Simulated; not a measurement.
## Single-point calculation of HfO2

System: HfO2 (slab, 6 atoms in the cell).
Method: DFT, gga, dispersion d3bj, plane waves, PAW, PAW set soft_1.

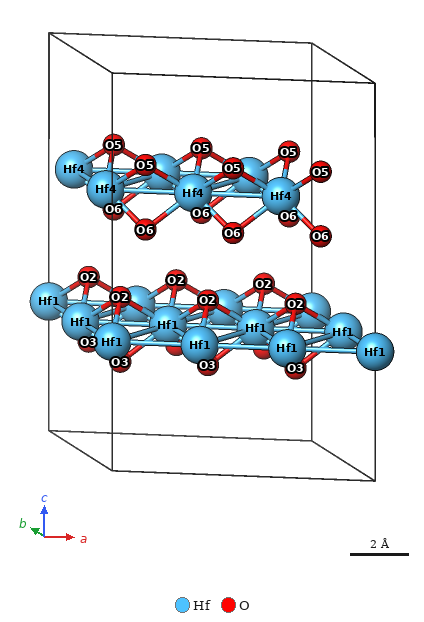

The structure (ball-and-stick view of the 3 × 2 repeat of the cell, with the vacuum cut short, seen slightly off an axis; atoms are numbered from 1 in the order of the input).

Input
```yaml
crystal:
  lattice:
    - [3.1091092796, 0.0, 0.0]
    - [-1.5545546398, 2.6925676192, 0.0]
    - [0.0, 0.0, 22.1636673024]
  atoms:
    - { symbol: Hf, position: [0.0, 0.0, 0.2556398609] }
    - { symbol: O, position: [0.3333333333, 0.6666666667, 0.3082447304] }
    - { symbol: O, position: [0.3333333333, 0.6666666667, 0.2030349914] }
    - { symbol: Hf, position: [0.1666666667, 0.6666666667, 0.4826705947] }
    - { symbol: O, position: [0.5, 1.3333333333, 0.5352754641] }
    - { symbol: O, position: [0.5, 1.3333333333, 0.4300657252] }
basis:
  ecutwfc: 420
kpoints:
  mp_grid: { grid: [9, 9, 1] }
hamiltonian:
  xc: gga
  pseudopotentials: { kind: paw, paw: { folder: soft_1 } }
  dispersion: d3bj
scf:
  occupations: { method: gaussian, width: 0.05 }
  max_iter: 75
output:
  forces: true
  eigenvalues: true
efield:
  axis: 3
  dipole_correction: true
  ramp_width: 0.04
```

Launched with:
```bash
dft run input.yaml --threads 1 --pin off --max-ram 3072MiB --backend cpu --events-out ev --progress --plain --runs-dir out
```

The program's output
```
Error: YAML parse error: error: line 18 column 7: hamiltonian.xc: unknown variant `gga`, expected one of `lda`, `lda-pw`, `pw92`, `pbe`, `pbesol`, `rpbe`, `revpbe`, `blyp`, `pbe0`, `revpbe0`, `b3lyp`, `b3lyp5`, `hse06`, `wpbeh`, `hiss`, `lc_wpbe`, `cam_b3lyp`, `hf`, `r2scan`, `r2scanh`, `r2scan0`, `r2scan50`
  --> <input>:18:7
   |
16 |   mp_grid: { grid: [9, 9, 1] }
17 | hamiltonian:
18 |   xc: gga
   |       ^ hamiltonian.xc: unknown variant `gga`, expected one of `lda`, `lda-pw`, `pw92`, `pbe`, `pbesol`, `rpbe`, `revpbe`, `blyp`, `pbe0`, `revpbe0`, `b3lyp`, `b3lyp5`, `hse06`, `wpbeh`, `hiss`, `lc_wpbe`, `cam_b3lyp`, `hf`, `r2scan`, `r2scanh`, `r2scan0`, `r2scan50`
19 |   pseudopotentials: { kind: paw, paw: { folder: soft_1 } }
20 |   dispersion: d3bj
   |
```

What the run reported

```tsv
quantity	value
outcome	refused by the program
hardware	1 thread of Intel Xeon (Granite Rapids), 32 GiB of memory available, shared host
```

What went wrong

A setting was made wrong on purpose: an unknown functional (`hamiltonian.xc`). The program refused the input: “YAML parse error: error: line 18 column 7: hamiltonian.xc: unknown variant `gga`, expected one of `lda`, `lda-pw`, `pw92`, `pbe`, `pbesol`, `rpbe`, `revpbe`, `blyp`, `pbe0`, `revpbe0`, `b3lyp`, `b3lyp5`, `hse06`, `wpbeh`, `hiss`, `lc_wpbe`, `cam_b3lyp`, `hf`, `r2scan`, `r2scanh`, `r2scan0`, `r2scan50` --> …”

Timing: the run behind this (6 atoms in its input) lasted 0.03 s of wall time on one thread of Intel Xeon 6975P-C (Granite Rapids). The machine was shared with other jobs. The program was a development build.
